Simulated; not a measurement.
```xyz
10

Zn    0.0724   -2.0592   -0.8020
F     0.3305   -2.0413    0.9540
O    -0.0716   -2.2729   -2.5471
H    -0.5778   -0.0915    1.2700
O    -0.7718    0.6277    0.6523
C     0.1915    1.6271    0.8339
H    -0.5482   -1.5579   -2.9821
H     0.1072    2.1116    1.8244
H     1.2259    1.2498    0.7253
H     0.0417    2.4065    0.0716
```

Not at a stationary point (largest force 0.6 eV/Å).

These are results of UKS PBE0/def2-SVP, not measurements.

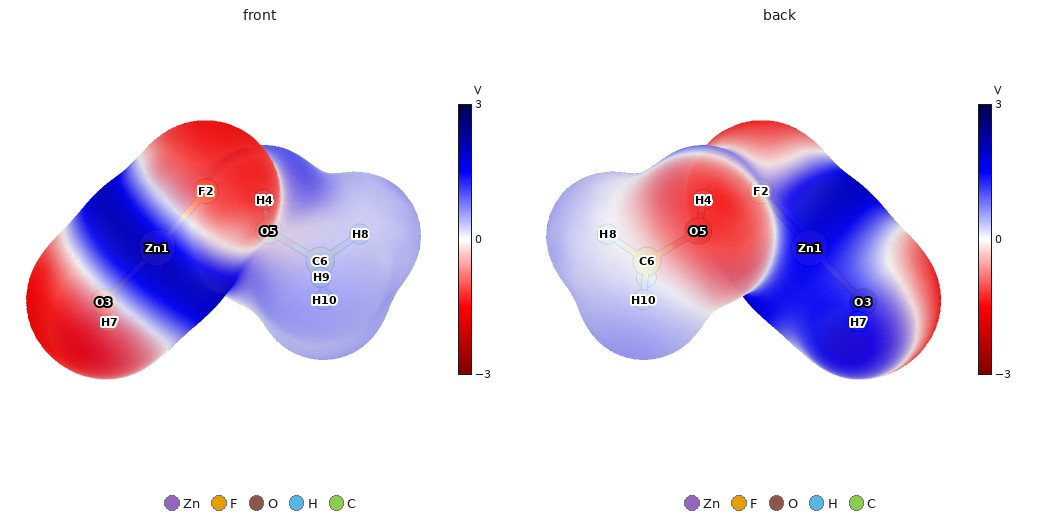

FHOZn···CH₄O. The molecular electrostatic potential painted on the density surface at 0.001 e/bohr³, seen from the front and from behind; red is negative and blue positive.

Q: Where is the surface potential most negative and most positive?

A: The most negative region (about −1.6 V) lies over O3, the most positive (about +2.0 V) over Zn1. O3 is a likely acceptor of a hydrogen bond.

The PBE0/def2-SVP relaxation behind this (10 atoms in its input) needed 63 s of wall time on 4 threads of Arm Neoverse N1, with a peak memory of 0.38 GiB. The host was shared with other jobs. The program was a development build.
